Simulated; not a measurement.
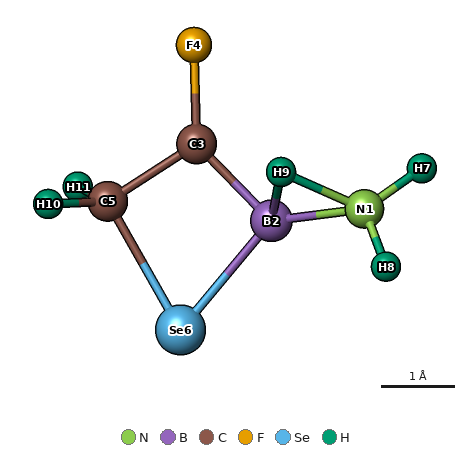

The starting structure (ball-and-stick view, seen at a tilt; atoms are numbered from 1 in the order of the input).

C$_{2}$H$_{5}$BFNSe: molecular dynamics (part 1 of 5)

C$_{2}$H$_{5}$BFNSe, computed with RKS PBE-D4/def2-SVP.

It belongs to a series of runs on one base structure; here: dynamics from the highest image of the converged band. Figures and captions count atoms from 1; the log counts them from 0 in places.

**Input file**
```yaml
crystal:
  periodic: [false, false, false]
  atoms:
    - { symbol: "N", position_ang: [-0.443807, -1.237876, 1.467146] }
    - { symbol: B, position_ang: [-0.545714, -0.136441, 0.402876] }
    - { symbol: C, position_ang: [0.301615, -0.155723, -0.802454] }
    - { symbol: F, position_ang: [0.865433, -1.096874, -1.608883] }
    - { symbol: C, position_ang: [0.316766, 1.295857, -1.178948] }
    - { symbol: Se, position_ang: [-0.809121, 1.841416, 0.418421] }
    - { symbol: H, position_ang: [-0.908029, -2.143913, 1.329138] }
    - { symbol: H, position_ang: [-0.416441, -0.948984, 2.447802] }
    - { symbol: H, position_ang: [0.619614, -0.838732, 0.802331] }
    - { symbol: H, position_ang: [1.299565, 1.811441, -1.137315] }
    - { symbol: H, position_ang: [-0.214481, 1.55293, -2.119513] }
basis:
  gaussian: { orbitals: def2-SVP }
hamiltonian:
  xc: pbe
  dispersion: d4
md:
  timestep: 0.5
  n_steps: 200
  ensemble: nve
  temperature: 300.0
  initial_velocities: maxwell_boltzmann
  seed: 6013
```

Command:
```bash
dft run input.yaml --threads 2 --pin off --max-ram 3072MiB --backend cpu --events-out ev --progress --plain --runs-dir out
```

**The program's output**
```
Engine: dft, x86_64-unknown-linux-gnu
Functional definition: PBE
  parameter kappa = 0.804
  parameter beta = 0.06672455060314922
  exchange = pbe_x(kappa = kappa, mu = beta*pi^2/3)
  correlation = pbe_c(beta = beta)
1426 factors; their error is unknown
mean field evaluation 1: about -72342.6124 eV, gradient 7.3e1 eV
mean field evaluation 2: about -72305.9442 eV, gradient 1.3e2 eV
mean field evaluation 4: about -72354.0455 eV, gradient 2.2e1 eV
mean field evaluation 8: about -72355.2174 eV, gradient 2.2e-1 eV
mean field evaluation 16: about -72355.0659 eV, gradient 7.9e-4 eV
mean field -72355.06594553 eV, -2658.9996294731 hartree, gradient 3.1e-5 eV, S^2 0.000000; 0 other end points of the search recorded, 0 dependent functions left out
the calculation of the forces begins
reference -72355.06597715 eV, -2658.9996306351 hartree; 36, 36 occupied and 91, 91 virtual orbitals, 1426 factors
md step     0: t =     0.00 fs  T =   300.0 K  F+E_penalty+E_count = -72355.33722012 eV  E_kin = 0.349002 eV  conserved = -72354.98821813 eV  (32 SCF iters)
these checks for a lower state are left out or cut short: starts, cluster_reference, orbital_swaps, neighbouring_geometries, increment
1426 factors; their error is unknown
mean field -72355.05900766 eV, -2658.9993745109 hartree, gradient 9.4e-6 eV, S^2 0.000000; 0 other end points of the search recorded, 0 dependent functions left out
the calculation of the forces begins
reference -72355.05903921 eV, -2658.9993756703 hartree; 36, 36 occupied and 91, 91 virtual orbitals, 1426 factors
md step     1: t =     0.50 fs  T =   294.1 K  F+E_penalty+E_count = -72355.33023031 eV  E_kin = 0.342108 eV  conserved = -72354.98812182 eV  (34 SCF iters, 3 dispersion substeps)
[... from here on the SCF iterations and repeated set-up lines of each step are left out, up to the last step ...]
md step     2: t =     1.00 fs  T =   277.8 K  F+E_penalty+E_count = -72355.31091040 eV  E_kin = 0.323146 eV  conserved = -72354.98776427 eV  (34 SCF iters, 3 dispersion substeps)
md step     3: t =     1.50 fs  T =   255.9 K  F+E_penalty+E_count = -72355.28497308 eV  E_kin = 0.297702 eV  conserved = -72354.98727131 eV  (34 SCF iters, 3 dispersion substeps)
md step     4: t =     2.00 fs  T =   234.9 K  F+E_penalty+E_count = -72355.26012653 eV  E_kin = 0.273270 eV  conserved = -72354.98685655 eV  (34 SCF iters, 3 dispersion substeps)
md step     5: t =     2.50 fs  T =   220.1 K  F+E_penalty+E_count = -72355.24280012 eV  E_kin = 0.256090 eV  conserved = -72354.98671009 eV  (34 SCF iters, 3 dispersion substeps)
md step     6: t =     3.00 fs  T =   213.5 K  F+E_penalty+E_count = -72355.23527526 eV  E_kin = 0.248394 eV  conserved = -72354.98688087 eV  (34 SCF iters, 3 dispersion substeps)
md step     7: t =     3.50 fs  T =   212.9 K  F+E_penalty+E_count = -72355.23493952 eV  E_kin = 0.247689 eV  conserved = -72354.98725055 eV  (34 SCF iters, 3 dispersion substeps)
md step     8: t =     4.00 fs  T =   213.6 K  F+E_penalty+E_count = -72355.23605185 eV  E_kin = 0.248434 eV  conserved = -72354.98761754 eV  (34 SCF iters, 3 dispersion substeps)
md step     9: t =     4.50 fs  T =   210.6 K  F+E_penalty+E_count = -72355.23279741 eV  E_kin = 0.244981 eV  conserved = -72354.98781653 eV  (34 SCF iters, 3 dispersion substeps)
md step    10: t =     5.00 fs  T =   201.2 K  F+E_penalty+E_count = -72355.22186748 eV  E_kin = 0.234082 eV  conserved = -72354.98778508 eV  (34 SCF iters, 3 dispersion substeps)
md step    11: t =     5.50 fs  T =   185.6 K  F+E_penalty+E_count = -72355.20351188 eV  E_kin = 0.215952 eV  conserved = -72354.98755954 eV  (34 SCF iters, 3 dispersion substeps)
md step    12: t =     6.00 fs  T =   166.6 K  F+E_penalty+E_count = -72355.18105741 eV  E_kin = 0.193824 eV  conserved = -72354.98723316 eV  (33 SCF iters, 3 dispersion substeps)
md step    13: t =     6.50 fs  T =   148.4 K  F+E_penalty+E_count = -72355.15949800 eV  E_kin = 0.172588 eV  conserved = -72354.98691025 eV  (34 SCF iters, 3 dispersion substeps)
md step    14: t =     7.00 fs  T =   135.1 K  F+E_penalty+E_count = -72355.14384977 eV  E_kin = 0.157172 eV  conserved = -72354.98667800 eV  (34 SCF iters, 3 dispersion substeps)
md step    15: t =     7.50 fs  T =   130.0 K  F+E_penalty+E_count = -72355.13776542 eV  E_kin = 0.151178 eV  conserved = -72354.98658740 eV  (34 SCF iters, 3 dispersion substeps)
md step    16: t =     8.00 fs  T =   134.1 K  F+E_penalty+E_count = -72355.14270338 eV  E_kin = 0.156055 eV  conserved = -72354.98664831 eV  (34 SCF iters, 3 dispersion substeps)
md step    17: t =     8.50 fs  T =   146.9 K  F+E_penalty+E_count = -72355.15775961 eV  E_kin = 0.170928 eV  conserved = -72354.98683150 eV  (34 SCF iters, 3 dispersion substeps)
md step    18: t =     9.00 fs  T =   166.0 K  F+E_penalty+E_count = -72355.18014249 eV  E_kin = 0.193068 eV  conserved = -72354.98707427 eV  (34 SCF iters, 3 dispersion substeps)
md step    19: t =     9.50 fs  T =   188.1 K  F+E_penalty+E_count = -72355.20617625 eV  E_kin = 0.218881 eV  conserved = -72354.98729557 eV  (34 SCF iters, 3 dispersion substeps)
md step    20: t =    10.00 fs  T =   210.8 K  F+E_penalty+E_count = -72355.23259894 eV  E_kin = 0.245182 eV  conserved = -72354.98741715 eV  (34 SCF iters, 3 dispersion substeps)
md step    21: t =    10.50 fs  T =   232.4 K  F+E_penalty+E_count = -72355.25778824 eV  E_kin = 0.270393 eV  conserved = -72354.98739498 eV  (34 SCF iters, 3 dispersion substeps)
md step    22: t =    11.00 fs  T =   253.7 K  F+E_penalty+E_count = -72355.28241954 eV  E_kin = 0.295171 eV  conserved = -72354.98724886 eV  (34 SCF iters, 3 dispersion substeps)
md step    23: t =    11.50 fs  T =   276.9 K  F+E_penalty+E_count = -72355.30913697 eV  E_kin = 0.322076 eV  conserved = -72354.98706146 eV  (34 SCF iters, 3 dispersion substeps)
md step    24: t =    12.00 fs  T =   304.6 K  F+E_penalty+E_count = -72355.34127765 eV  E_kin = 0.354345 eV  conserved = -72354.98693281 eV  (34 SCF iters, 3 dispersion substeps)
md step    25: t =    12.50 fs  T =   339.0 K  F+E_penalty+E_count = -72355.38133342 eV  E_kin = 0.394417 eV  conserved = -72354.98691636 eV  (33 SCF iters, 3 dispersion substeps)
md step    26: t =    13.00 fs  T =   380.9 K  F+E_penalty+E_count = -72355.43007865 eV  E_kin = 0.443085 eV  conserved = -72354.98699375 eV  (33 SCF iters, 3 dispersion substeps)
md step    27: t =    13.50 fs  T =   429.5 K  F+E_penalty+E_count = -72355.48674785 eV  E_kin = 0.499639 eV  conserved = -72354.98710911 eV  (33 SCF iters, 3 dispersion substeps)
md step    28: t =    14.00 fs  T =   483.6 K  F+E_penalty+E_count = -72355.54978173 eV  E_kin = 0.562551 eV  conserved = -72354.98723091 eV  (32 SCF iters, 3 dispersion substeps)
md step    29: t =    14.50 fs  T =   541.5 K  F+E_penalty+E_count = -72355.61728875 eV  E_kin = 0.629908 eV  conserved = -72354.98738090 eV  (32 SCF iters, 3 dispersion substeps)
md step    30: t =    15.00 fs  T =   601.0 K  F+E_penalty+E_count = -72355.68681650 eV  E_kin = 0.699209 eV  conserved = -72354.98760707 eV  (31 SCF iters, 3 dispersion substeps)
md step    31: t =    15.50 fs  T =   659.2 K  F+E_penalty+E_count = -72355.75481797 eV  E_kin = 0.766894 eV  conserved = -72354.98792396 eV  (31 SCF iters, 3 dispersion substeps)
md step    32: t =    16.00 fs  T =   712.0 K  F+E_penalty+E_count = -72355.81662034 eV  E_kin = 0.828344 eV  conserved = -72354.98827591 eV  (33 SCF iters, 3 dispersion substeps)
md step    33: t =    16.50 fs  T =   755.4 K  F+E_penalty+E_count = -72355.86733578 eV  E_kin = 0.878774 eV  conserved = -72354.98856186 eV  (33 SCF iters, 3 dispersion substeps)
md step    34: t =    17.00 fs  T =   786.2 K  F+E_penalty+E_count = -72355.90332069 eV  E_kin = 0.914621 eV  conserved = -72354.98869926 eV  (33 SCF iters, 3 dispersion substeps)
md step    35: t =    17.50 fs  T =   803.4 K  F+E_penalty+E_count = -72355.92329920 eV  E_kin = 0.934628 eV  conserved = -72354.98867110 eV  (32 SCF iters, 3 dispersion substeps)
md step    36: t =    18.00 fs  T =   808.0 K  F+E_penalty+E_count = -72355.92852939 eV  E_kin = 0.940008 eV  conserved = -72354.98852122 eV  (32 SCF iters, 3 dispersion substeps)
md step    37: t =    18.50 fs  T =   802.7 K  F+E_penalty+E_count = -72355.92208302 eV  E_kin = 0.933764 eV  conserved = -72354.98831852 eV  (33 SCF iters, 3 dispersion substeps)
md step    38: t =    19.00 fs  T =   790.5 K  F+E_penalty+E_count = -72355.90776333 eV  E_kin = 0.919643 eV  conserved = -72354.98812025 eV  (33 SCF iters, 3 dispersion substeps)
md step    39: t =    19.50 fs  T =   774.7 K  F+E_penalty+E_count = -72355.88920119 eV  E_kin = 0.901247 eV  conserved = -72354.98795412 eV  (32 SCF iters, 3 dispersion substeps)
md step    40: t =    20.00 fs  T =   757.8 K  F+E_penalty+E_count = -72355.86939629 eV  E_kin = 0.881571 eV  conserved = -72354.98782492 eV  (32 SCF iters, 3 dispersion substeps)
md step    41: t =    20.50 fs  T =   741.7 K  F+E_penalty+E_count = -72355.85060416 eV  E_kin = 0.862868 eV  conserved = -72354.98773639 eV  (32 SCF iters, 3 dispersion substeps)
md step    42: t =    21.00 fs  T =   727.7 K  F+E_penalty+E_count = -72355.83422925 eV  E_kin = 0.846517 eV  conserved = -72354.98771267 eV  (32 SCF iters, 3 dispersion substeps)
md step    43: t =    21.50 fs  T =   715.8 K  F+E_penalty+E_count = -72355.82046053 eV  E_kin = 0.832675 eV  conserved = -72354.98778540 eV  (33 SCF iters, 3 dispersion substeps)
md step    44: t =    22.00 fs  T =   704.8 K  F+E_penalty+E_count = -72355.80785578 eV  E_kin = 0.819904 eV  conserved = -72354.98795162 eV  (32 SCF iters, 3 dispersion substeps)
md step    45: t =    22.50 fs  T =   692.3 K  F+E_penalty+E_count = -72355.79348366 eV  E_kin = 0.805344 eV  conserved = -72354.98813983 eV  (33 SCF iters, 3 dispersion substeps)
md step    46: t =    23.00 fs  T =   675.5 K  F+E_penalty+E_count = -72355.77406684 eV  E_kin = 0.785835 eV  conserved = -72354.98823199 eV  (32 SCF iters, 3 dispersion substeps)
md step    47: t =    23.50 fs  T =   653.0 K  F+E_penalty+E_count = -72355.74779529 eV  E_kin = 0.759664 eV  conserved = -72354.98813167 eV  (32 SCF iters, 3 dispersion substeps)
md step    48: t =    24.00 fs  T =   625.7 K  F+E_penalty+E_count = -72355.71578992 eV  E_kin = 0.727957 eV  conserved = -72354.98783327 eV  (32 SCF iters, 3 dispersion substeps)
md step    49: t =    24.50 fs  T =   597.2 K  F+E_penalty+E_count = -72355.68221524 eV  E_kin = 0.694780 eV  conserved = -72354.98743567 eV  (32 SCF iters, 3 dispersion substeps)
md step    50: t =    25.00 fs  T =   572.3 K  F+E_penalty+E_count = -72355.65282342 eV  E_kin = 0.665728 eV  conserved = -72354.98709565 eV  (32 SCF iters, 3 dispersion substeps)
md step    51: t =    25.50 fs  T =   555.0 K  F+E_penalty+E_count = -72355.63262081 eV  E_kin = 0.645671 eV  conserved = -72354.98694953 eV  (32 SCF iters, 3 dispersion substeps)
md step    52: t =    26.00 fs  T =   547.4 K  F+E_penalty+E_count = -72355.62380982 eV  E_kin = 0.636759 eV  conserved = -72354.98705043 eV  (32 SCF iters, 3 dispersion substeps)
md step    53: t =    26.50 fs  T =   548.1 K  F+E_penalty+E_count = -72355.62495717 eV  E_kin = 0.637610 eV  conserved = -72354.98734754 eV  (33 SCF iters, 3 dispersion substeps)
md step    54: t =    27.00 fs  T =   553.6 K  F+E_penalty+E_count = -72355.63169512 eV  E_kin = 0.643975 eV  conserved = -72354.98771975 eV  (32 SCF iters, 3 dispersion substeps)
md step    55: t =    27.50 fs  T =   559.1 K  F+E_penalty+E_count = -72355.63850070 eV  E_kin = 0.650465 eV  conserved = -72354.98803605 eV  (34 SCF iters, 3 dispersion substeps)
md step    56: t =    28.00 fs  T =   560.8 K  F+E_penalty+E_count = -72355.64066335 eV  E_kin = 0.652454 eV  conserved = -72354.98820930 eV  (34 SCF iters, 3 dispersion substeps)
md step    57: t =    28.50 fs  T =   556.5 K  F+E_penalty+E_count = -72355.63563548 eV  E_kin = 0.647421 eV  conserved = -72354.98821441 eV  (32 SCF iters, 3 dispersion substeps)
md step    58: t =    29.00 fs  T =   546.2 K  F+E_penalty+E_count = -72355.62345973 eV  E_kin = 0.635386 eV  conserved = -72354.98807377 eV  (32 SCF iters, 3 dispersion substeps)
md step    59: t =    29.50 fs  T =   531.8 K  F+E_penalty+E_count = -72355.60646113 eV  E_kin = 0.618630 eV  conserved = -72354.98783079 eV  (34 SCF iters, 3 dispersion substeps)
md step    60: t =    30.00 fs  T =   516.6 K  F+E_penalty+E_count = -72355.58857010 eV  E_kin = 0.601034 eV  conserved = -72354.98753655 eV  (33 SCF iters, 3 dispersion substeps)
md step    61: t =    30.50 fs  T =   504.8 K  F+E_penalty+E_count = -72355.57447720 eV  E_kin = 0.587222 eV  conserved = -72354.98725502 eV  (32 SCF iters, 3 dispersion substeps)
md step    62: t =    31.00 fs  T =   499.9 K  F+E_penalty+E_count = -72355.56857460 eV  E_kin = 0.581505 eV  conserved = -72354.98706978 eV  (32 SCF iters, 3 dispersion substeps)
md step    63: t =    31.50 fs  T =   504.2 K  F+E_penalty+E_count = -72355.57362970 eV  E_kin = 0.586562 eV  conserved = -72354.98706741 eV  (33 SCF iters, 3 dispersion substeps)
md step    64: t =    32.00 fs  T =   517.6 K  F+E_penalty+E_count = -72355.58947823 eV  E_kin = 0.602188 eV  conserved = -72354.98729051 eV  (33 SCF iters, 3 dispersion substeps)
md step    65: t =    32.50 fs  T =   537.0 K  F+E_penalty+E_count = -72355.61244436 eV  E_kin = 0.624754 eV  conserved = -72354.98769038 eV  (33 SCF iters, 3 dispersion substeps)
md step    66: t =    33.00 fs  T =   557.1 K  F+E_penalty+E_count = -72355.63617351 eV  E_kin = 0.648052 eV  conserved = -72354.98812117 eV  (33 SCF iters, 3 dispersion substeps)
md step    67: t =    33.50 fs  T =   572.1 K  F+E_penalty+E_count = -72355.65391033 eV  E_kin = 0.665513 eV  conserved = -72354.98839712 eV  (32 SCF iters, 3 dispersion substeps)
md step    68: t =    34.00 fs  T =   578.5 K  F+E_penalty+E_count = -72355.66135710 eV  E_kin = 0.672977 eV  conserved = -72354.98837996 eV  (32 SCF iters, 3 dispersion substeps)
md step    69: t =    34.50 fs  T =   576.5 K  F+E_penalty+E_count = -72355.65877245 eV  E_kin = 0.670719 eV  conserved = -72354.98805326 eV  (32 SCF iters, 3 dispersion substeps)
md step    70: t =    35.00 fs  T =   570.4 K  F+E_penalty+E_count = -72355.65117392 eV  E_kin = 0.663625 eV  conserved = -72354.98754863 eV  (33 SCF iters, 3 dispersion substeps)
md step    71: t =    35.50 fs  T =   566.6 K  F+E_penalty+E_count = -72355.64628253 eV  E_kin = 0.659184 eV  conserved = -72354.98709838 eV  (33 SCF iters, 3 dispersion substeps)
md step    72: t =    36.00 fs  T =   570.8 K  F+E_penalty+E_count = -72355.65095884 eV  E_kin = 0.664033 eV  conserved = -72354.98692623 eV  (31 SCF iters, 3 dispersion substeps)
md step    73: t =    36.50 fs  T =   585.1 K  F+E_penalty+E_count = -72355.66781298 eV  E_kin = 0.680688 eV  conserved = -72354.98712480 eV  (31 SCF iters, 3 dispersion substeps)
md step    74: t =    37.00 fs  T =   607.0 K  F+E_penalty+E_count = -72355.69378093 eV  E_kin = 0.706172 eV  conserved = -72354.98760927 eV  (31 SCF iters, 3 dispersion substeps)
md step    75: t =    37.50 fs  T =   630.3 K  F+E_penalty+E_count = -72355.72138204 eV  E_kin = 0.733210 eV  conserved = -72354.98817163 eV  (32 SCF iters, 3 dispersion substeps)
md step    76: t =    38.00 fs  T =   647.5 K  F+E_penalty+E_count = -72355.74185849 eV  E_kin = 0.753264 eV  conserved = -72354.98859419 eV  (32 SCF iters, 3 dispersion substeps)
md step    77: t =    38.50 fs  T =   653.1 K  F+E_penalty+E_count = -72355.74853493 eV  E_kin = 0.759798 eV  conserved = -72354.98873692 eV  (32 SCF iters, 3 dispersion substeps)
md step    78: t =    39.00 fs  T =   645.1 K  F+E_penalty+E_count = -72355.73903919 eV  E_kin = 0.750473 eV  conserved = -72354.98856607 eV  (32 SCF iters, 3 dispersion substeps)
md step    79: t =    39.50 fs  T =   625.6 K  F+E_penalty+E_count = -72355.71588969 eV  E_kin = 0.727750 eV  conserved = -72354.98813930 eV  (31 SCF iters, 3 dispersion substeps)
md step    80: t =    40.00 fs  T =   600.0 K  F+E_penalty+E_count = -72355.68561962 eV  E_kin = 0.698038 eV  conserved = -72354.98758115 eV  (32 SCF iters, 3 dispersion substeps)
md step    81: t =    40.50 fs  T =   575.7 K  F+E_penalty+E_count = -72355.65680984 eV  E_kin = 0.669751 eV  conserved = -72354.98705931 eV  (33 SCF iters, 3 dispersion substeps)
md step    82: t =    41.00 fs  T =   559.3 K  F+E_penalty+E_count = -72355.63745777 eV  E_kin = 0.650714 eV  conserved = -72354.98674419 eV  (33 SCF iters, 3 dispersion substeps)
md step    83: t =    41.50 fs  T =   555.0 K  F+E_penalty+E_count = -72355.63235328 eV  E_kin = 0.645608 eV  conserved = -72354.98674512 eV  (33 SCF iters, 3 dispersion substeps)
md step    84: t =    42.00 fs  T =   562.5 K  F+E_penalty+E_count = -72355.64143006 eV  E_kin = 0.654376 eV  conserved = -72354.98705362 eV  (33 SCF iters, 3 dispersion substeps)
md step    85: t =    42.50 fs  T =   578.0 K  F+E_penalty+E_count = -72355.65992098 eV  E_kin = 0.672382 eV  conserved = -72354.98753911 eV  (33 SCF iters, 3 dispersion substeps)
md step    86: t =    43.00 fs  T =   595.2 K  F+E_penalty+E_count = -72355.68037579 eV  E_kin = 0.692371 eV  conserved = -72354.98800482 eV  (33 SCF iters, 3 dispersion substeps)
md step    87: t =    43.50 fs  T =   608.1 K  F+E_penalty+E_count = -72355.69568515 eV  E_kin = 0.707412 eV  conserved = -72354.98827356 eV  (33 SCF iters, 3 dispersion substeps)
md step    88: t =    44.00 fs  T =   613.4 K  F+E_penalty+E_count = -72355.70181398 eV  E_kin = 0.713557 eV  conserved = -72354.98825743 eV  (33 SCF iters, 3 dispersion substeps)
md step    89: t =    44.50 fs  T =   611.3 K  F+E_penalty+E_count = -72355.69915255 eV  E_kin = 0.711161 eV  conserved = -72354.98799182 eV  (33 SCF iters, 3 dispersion substeps)
md step    90: t =    45.00 fs  T =   605.4 K  F+E_penalty+E_count = -72355.69196173 eV  E_kin = 0.704340 eV  conserved = -72354.98762199 eV  (33 SCF iters, 3 dispersion substeps)
md step    91: t =    45.50 fs  T =   600.7 K  F+E_penalty+E_count = -72355.68613190 eV  E_kin = 0.698791 eV  conserved = -72354.98734138 eV  (32 SCF iters, 3 dispersion substeps)
md step    92: t =    46.00 fs  T =   600.8 K  F+E_penalty+E_count = -72355.68622344 eV  E_kin = 0.698924 eV  conserved = -72354.98729901 eV  (33 SCF iters, 3 dispersion substeps)
md step    93: t =    46.50 fs  T =   606.6 K  F+E_penalty+E_count = -72355.69316999 eV  E_kin = 0.705640 eV  conserved = -72354.98753035 eV  (33 SCF iters, 3 dispersion substeps)
md step    94: t =    47.00 fs  T =   615.2 K  F+E_penalty+E_count = -72355.70369046 eV  E_kin = 0.715740 eV  conserved = -72354.98795030 eV  (34 SCF iters, 3 dispersion substeps)
md step    95: t =    47.50 fs  T =   621.6 K  F+E_penalty+E_count = -72355.71153650 eV  E_kin = 0.723133 eV  conserved = -72354.98840377 eV  (34 SCF iters, 3 dispersion substeps)
md step    96: t =    48.00 fs  T =   619.9 K  F+E_penalty+E_count = -72355.70984126 eV  E_kin = 0.721106 eV  conserved = -72354.98873509 eV  (34 SCF iters, 3 dispersion substeps)
md step    97: t =    48.50 fs  T =   605.8 K  F+E_penalty+E_count = -72355.69353541 eV  E_kin = 0.704697 eV  conserved = -72354.98883795 eV  (34 SCF iters, 3 dispersion substeps)
md step    98: t =    49.00 fs  T =   578.0 K  F+E_penalty+E_count = -72355.66103687 eV  E_kin = 0.672359 eV  conserved = -72354.98867742 eV  (34 SCF iters, 3 dispersion substeps)
md step    99: t =    49.50 fs  T =   538.6 K  F+E_penalty+E_count = -72355.61484456 eV  E_kin = 0.626556 eV  conserved = -72354.98828813 eV  (34 SCF iters, 3 dispersion substeps)
md step   100: t =    50.00 fs  T =   492.8 K  F+E_penalty+E_count = -72355.56103162 eV  E_kin = 0.573272 eV  conserved = -72354.98775980 eV  (34 SCF iters, 3 dispersion substeps)
md step   101: t =    50.50 fs  T =   447.5 K  F+E_penalty+E_count = -72355.50784605 eV  E_kin = 0.520628 eV  conserved = -72354.98721756 eV  (34 SCF iters, 3 dispersion substeps)
md step   102: t =    51.00 fs  T =   410.0 K  F+E_penalty+E_count = -72355.46374819 eV  E_kin = 0.476956 eV  conserved = -72354.98679235 eV  (34 SCF iters, 3 dispersion substeps)
md step   103: t =    51.50 fs  T =   385.8 K  F+E_penalty+E_count = -72355.43535711 eV  E_kin = 0.448773 eV  conserved = -72354.98658392 eV  (34 SCF iters, 3 dispersion substeps)
md step   104: t =    52.00 fs  T =   377.6 K  F+E_penalty+E_count = -72355.42589920 eV  E_kin = 0.439274 eV  conserved = -72354.98662569 eV  (34 SCF iters, 3 dispersion substeps)
```

Cost: the PBE-D4/def2-SVP dynamics run behind this (11 atoms in its input) took 7.6 min of wall time on 2 threads of Intel Xeon 6975P-C (Granite Rapids), with a peak memory of 0.2 GiB. The host was shared, so the time is rough. The program was a development build.
